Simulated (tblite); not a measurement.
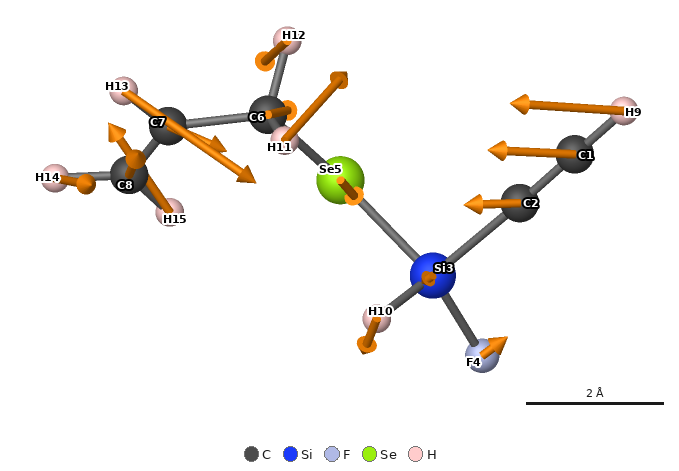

A relaxation of C5H7FSeSi. The starting structure is drawn; orange arrows show the displacements, at their true length. The two geometries are superimposed by the best rigid fit.

Style: ball-and-stick. Shown at a tilt.

Theory: GFN2-xTB geometry optimisation, gas phase (tblite 0.8.0). 

Atoms of which element are displaced furthest, and by how much?

Hydrogen: up to 2.39 Å, against 1.42 Å for carbon.

Describe the change and its energy.

The atom that moves furthest after the best rigid fit is H13 (2.39 Å). By element the largest moves are H 2.39 Å, C 1.42 Å, Se 0.85 Å, F 0.49 Å, Si 0.28 Å. Among the contacts that change: Si3–F4 1.661 → 1.606 Å, Se5–C6 1.956 → 2.001 Å, C6–H12 1.121 → 1.090 Å, C8–H15 1.104 → 1.078 Å. Among the angles between lasting bonds that change: Si3–Se5–C6 105.1° → 97.6°, F4–Si3–Se5 113.2° → 105.9°, Se5–Si3–H10 107.6° → 114.6°. Among other motions, groups turn about C6–C7 by about 105°, Se5–C6 by about 65°, Si3–Se5 by about 35°. The energy falls by 9.21 kcal/mol in 180 geometry steps. Cost: 2.3 s on 1 thread of Arm Neoverse N1, with other jobs on the host.
